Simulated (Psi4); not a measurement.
# C4H5N (3-butenenitrile) at B2PLYP/def2-SVP (density fitting for correlation)

What is the energy change on altering one bond length of C4H5N (3-butenenitrile) at B2PLYP/def2-SVP (density fitting for correlation)? 

The calculation is run with Psi4 1.11.

### 1 The molecule

C4H5N: 10 atoms, total charge 0, spin state singlet. SMILES: `C=CCC#N`. The coordinates come from a PBE0-D4/def2-TZVP relaxation. This is one conformer, not always the lowest.

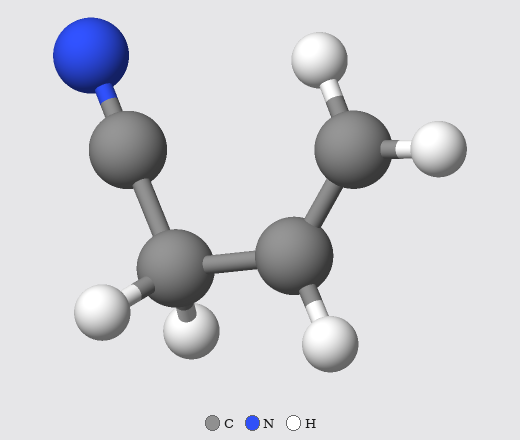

Viewed from a chosen angle; carbon grey, nitrogen blue, hydrogen white.

### 2 A single-point energy at B2PLYP/def2-SVP (density fitting for correlation)

input.inp reads:

```
memory 1600 MB

molecule {
  C
  C 1 R2
  C 2 R3 1 A3
  C 3 R4 2 A4 1 D4
  N 4 R5 2 A5 1 D5
  H 1 R6 2 A6 3 D6
  H 1 R7 6 A7 2 D7
  H 2 R8 1 A8 7 D8
  H 3 R9 4 A9 2 D9
  H 3 R10 9 A10 4 D10

  R2 = 1.322363
  R3 = 1.502199
  A3 = 125.59205
  R4 = 1.453009
  A4 = 113.86211
  D4 = -0.12447
  R5 = 1.149072
  A5 = 145.53812
  D5 = -0.21675
  R6 = 1.085139
  A6 = 121.75988
  D6 = 0.04997
  R7 = 1.082931
  A7 = 117.43059
  D7 = -179.95096
  R8 = 1.086392
  A8 = 120.2627
  D8 = -0.01261
  R9 = 1.096026
  A9 = 108.27866
  D9 = -122.79223
  R10 = 1.096031
  A10 = 105.90373
  D10 = 115.94082
  symmetry c1
}

set basis def2-SVP
set reference rks
set puream true
set e_convergence 1e-09
set d_convergence 1e-08
set scf_type pk
set dft_radial_points 99
set dft_spherical_points 590
set num_frozen_docc 5

energy('b2plyp')
```

The run is started by

```bash
psi4 -i input.inp -o input.out -n 1
```

input.out, cut to the lines that bear on the results:

```text
[...]
  Running in c1 symmetry.
[...]
  Nuclear repulsion =  143.411209948302115
[...]
  Multiplicity = 1
[...]
  Nalpha       = 18
  Nbeta        = 18
[...]
    Number of basis functions: 95
[...]
   @RKS iter   1:  -209.34181579130976   -6.67522e-01   6.16365e-03 ADIIS/DIIS
[...]
   @RKS iter  12:  -209.53233138084030   -3.32534e-12   5.49154e-09 DIIS
[...]
    Orbital Energies [Eh]
    ---------------------
    Doubly Occupied:
       1A    -14.848167     2A    -10.683738     3A    -10.668565
       4A    -10.653421     5A    -10.636858     6A     -1.033428
       7A     -0.939350     8A     -0.838474     9A     -0.681103
      10A     -0.591972    11A     -0.558571    12A     -0.546030
      13A     -0.497684    14A     -0.447850    15A     -0.435667
      16A     -0.392524    17A     -0.392235    18A     -0.328959
[...]
  @RKS Final Energy:  -209.53233138084030
   => Energetics <=
    Nuclear Repulsion Energy =            143.4112099483021154
    One-Electron Energy =                -565.0778861514266964
    Two-Electron Energy =                 226.6674684627870420
    DFT Exchange-Correlation Energy =     -14.5331236405027830
    Empirical Dispersion Energy =           0.0000000000000000
    VV10 Nonlocal Energy =                  0.0000000000000000
    Total Energy =                       -209.5323313808403043
[...]
 Multipole Moments:
 ------------------------------------------------------------------------------------
     Multipole            Electronic (a.u.)      Nuclear  (a.u.)        Total (a.u.)
 ------------------------------------------------------------------------------------
 L = 1.  Multiply by 2.5417464519 to convert [e a0] to [Debye]
 Dipole X            :         -0.0068063            0.0104711            0.0036647
 Dipole Y            :         -3.9213993            5.2059557            1.2845564
 Dipole Z            :          0.1387277            0.5811562            0.7198839
 Magnitude           :                                                    1.4725255
[...]
```

It took 54 s on 1 thread of Intel Xeon at 2.50GHz (Skylake/Cascade Lake), shared host; peak memory 0.83 GiB.

### 3 The distorted shape, same level

c4h5n.in reads:

```
memory 1600 mb

molecule {
  0 1
  C
  C 1 1.322363
  C 2 1.502199 1 125.59205
  C 3 1.453009 2 113.86211 1 -0.12447
  N 4 1.149072 2 145.53812 1 -0.21675
  H 1 1.4107 2 121.75986 3 0.04997
  H 1 1.082931 2 120.80951 3 179.9993
  H 2 1.086392 1 120.2627 7 -0.01261
  H 3 1.096026 4 108.27866 2 -122.79223
  H 3 1.096031 9 105.90373 4 115.94082
  symmetry c1
  no_reorient
  no_com
}

set reference rks
set puream true
set e_convergence 1e-09
set d_convergence 1e-08
set scf_type pk
set dft_radial_points 99
set dft_spherical_points 590
set num_frozen_docc 5

E, wfn = energy("b2plyp/def2-SVP", return_wfn=True)
```

The run is started by

```bash
psi4 -i c4h5n.in -o c4h5n.out -n 1
```

c4h5n.out, cut to the lines that bear on the results:

```text
[...]
  Running in c1 symmetry.
[...]
  Nuclear repulsion =  142.502473575688384
[...]
  Multiplicity = 1
[...]
  Nalpha       = 18
  Nbeta        = 18
[...]
    Number of basis functions: 95
[...]
   @RKS iter   1:  -209.29785255443576   -7.40782e-01   6.14556e-03 DIIS/ADIIS
[...]
   @RKS iter  12:  -209.49163528808504   -7.19069e-12   7.02984e-09 DIIS
[...]
    Orbital Energies [Eh]
    ---------------------
    Doubly Occupied:
       1A    -14.847572     2A    -10.684338     3A    -10.668642
       4A    -10.661988     5A    -10.655800     6A     -1.033059
       7A     -0.938436     8A     -0.834458     9A     -0.669154
      10A     -0.591947    11A     -0.546321    12A     -0.538709
      13A     -0.497013    14A     -0.441522    15A     -0.407827
      16A     -0.392308    17A     -0.390035    18A     -0.330564
[...]
  @RKS Final Energy:  -209.49163528808504
   => Energetics <=
    Nuclear Repulsion Energy =            142.5024735756883842
    One-Electron Energy =                -563.2998429423934112
    Two-Electron Energy =                 225.7945274021427622
    DFT Exchange-Correlation Energy =     -14.4887933235227759
    Empirical Dispersion Energy =           0.0000000000000000
    VV10 Nonlocal Energy =                  0.0000000000000000
    Total Energy =                       -209.4916352880850354
[...]
 Multipole Moments:
 ------------------------------------------------------------------------------------
     Multipole            Electronic (a.u.)      Nuclear  (a.u.)        Total (a.u.)
 ------------------------------------------------------------------------------------
 L = 1.  Multiply by 2.5417464519 to convert [e a0] to [Debye]
 Dipole X            :         -0.0066190            0.0102620            0.0036430
 Dipole Y            :         -3.6585991            4.9659458            1.3073467
 Dipole Z            :          0.3167107            0.4325768            0.7492875
 Magnitude           :                                                    1.5068512
[...]
```

It took 54 s on 1 thread of Intel Xeon at 2.50GHz (Skylake/Cascade Lake), shared host; peak memory 0.82 GiB.

### 4 Outcome

At B2PLYP/def2-SVP (density fitting for correlation), 5 core orbitals frozen:

| quantity | value |
| --- | --- |
| first shape: total energy | -209.76016 Eh |
| first shape: HOMO energy (SCF part's orbitals) | -8.95 eV |
| first shape: LUMO energy (SCF part's orbitals) | 1.62 eV |
| first shape: HOMO–LUMO gap (SCF part's orbitals) | 10.57 eV |
| distorted shape: total energy | -209.72195 Eh |
| distorted shape: HOMO energy (SCF part's orbitals) | -9.00 eV |
| distorted shape: LUMO energy (SCF part's orbitals) | 1.63 eV |
| distorted shape: HOMO–LUMO gap (SCF part's orbitals) | 10.63 eV |
| energy change with the C1–H6 bond stretched from 1.085 to 1.411 Å | 1.040 eV |

What this shows: With the C1–H6 bond stretched from 1.085 to 1.411 Å the energy rises by 1.04 eV (24 kcal/mol). The first shape isn't relaxed at this level, so the change isn't measured from a minimum.
